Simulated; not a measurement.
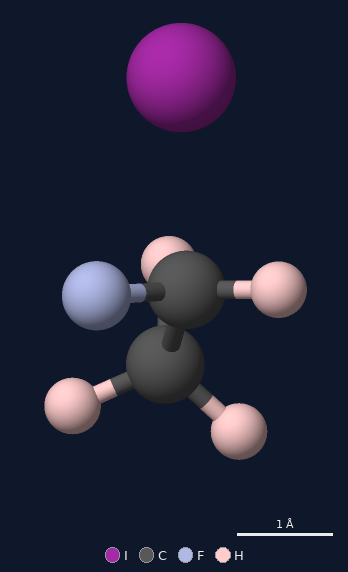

This is the input geometry for a constrained relaxation of C2H4FI. Style: ball-and-stick. Shown from a free direction.

The reaction that was planned forms I1–H8 and breaks I1–C2, C5–H8 (atoms numbered from 1 in input order).

Method: RKS PBE0-D4/def2-SVP.

Input file:
```yaml
crystal:
  periodic: [false, false, false]
  atoms:
    - {symbol: I, position_ang: [-2.382400, -0.395200, 0.043100]}
    - {symbol: C, position_ang: [0.069200, -0.664000, -0.335600]}
    - {symbol: F, position_ang: [0.288200, -0.772700, -1.639100]}
    - {symbol: H, position_ang: [0.265500, -1.608100, 0.164800]}
    - {symbol: C, position_ang: [0.494100, 0.616900, 0.304000]}
    - {symbol: H, position_ang: [0.830300, 1.348700, -0.416500]}
    - {symbol: H, position_ang: [1.189500, 0.485600, 1.119800]}
    - {symbol: H, position_ang: [-0.754400, 0.988900, 0.759500]}
basis:
  gaussian: {orbitals: def2-SVP}
hamiltonian: {xc: pbe0, dispersion: d4}
relax: {f_tol: 0.08, max_steps: 120, escape_saddle: false, constraints: [{distance: [0, 7]}, {distance: [0, 1]}, {distance: [4, 7]}]}
```

Where does the constrained relaxation end?

Answer. The largest move after the best rigid fit is that of H8, 0.23 Å. By element the largest moves are H 0.23 Å, I 0.17 Å, F 0.16 Å, C 0.01 Å. Among the contacts that change: C5–H6 1.081 → 1.100 Å, C2–H4 1.086 → 1.098 Å, C2–F3 1.326 → 1.316 Å, C2–C5 1.493 → 1.488 Å. Among the angles between lasting bonds that change: H7–C5–H8 111.5° → 116.0°, H6–C5–H8 108.6° → 106.5°. Among other motions, groups turn about C2–C5 by about 20°. The optimiser took 10 steps.

Final geometry:

```xyz
8

I    -2.3818   -0.2940   -0.0926
C     0.0744   -0.6563   -0.3406
F     0.4288   -0.8422   -1.5943
H     0.1243   -1.5885    0.2369
C     0.4921    0.6149    0.3100
H     0.6197    1.4223   -0.4255
H     1.3636    0.5082    0.9766
H    -0.7211    0.8358    0.9296
```

The end point in the same view:

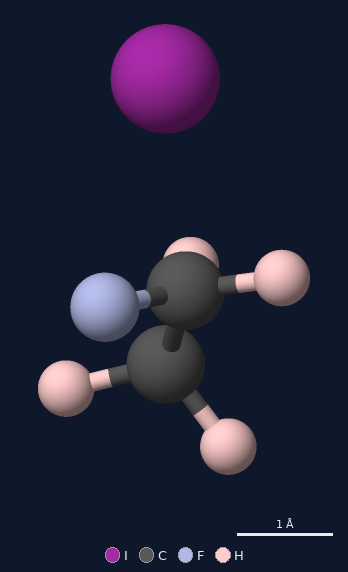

Timing: the PBE0-D4/def2-SVP run behind this (8 atoms in its input) took 13 s of wall time on 4 threads (processor not recorded). The program was a development build.
